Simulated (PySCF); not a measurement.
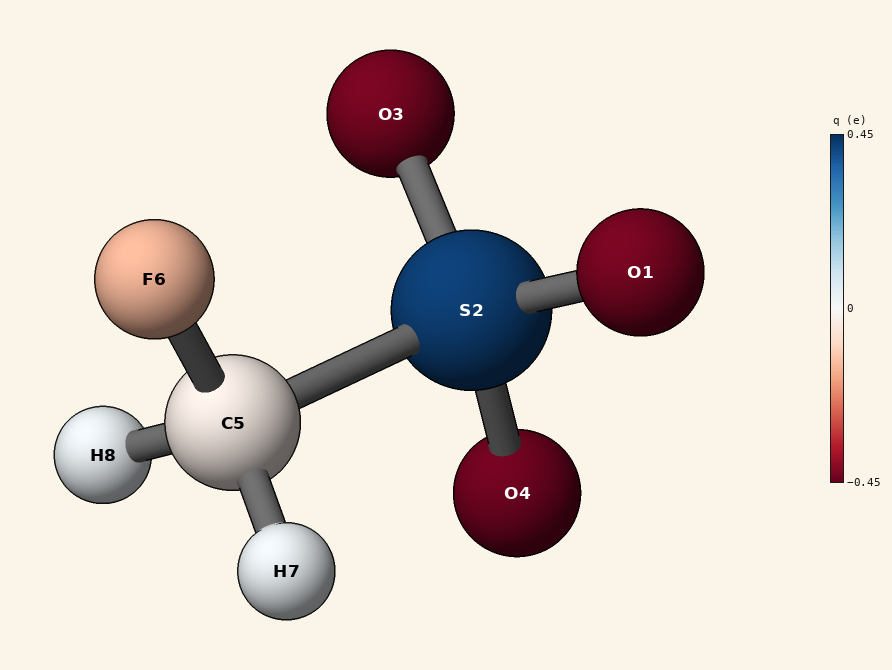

Atoms are coloured by their Hirshfeld charges. State: charge −1, singlet. The computed structure is the end point of a GFN2-xTB optimisation. No frequency run is at hand to confirm it as a minimum. Level of theory: PBE0/pcSseg-1, gas phase (PySCF 2.14.0).

List the Hirshfeld charges.

```tsv
atom	value (e)
O1	−0.43
S2	0.42
O3	−0.43
O4	−0.44
C5	−0.03
F6	−0.15
H7	0.02
H8	0.02
```

The PBE0/pcSseg-1 NMR shielding run behind this (8 atoms in its input) needed 15 s on one thread (processor not recorded).
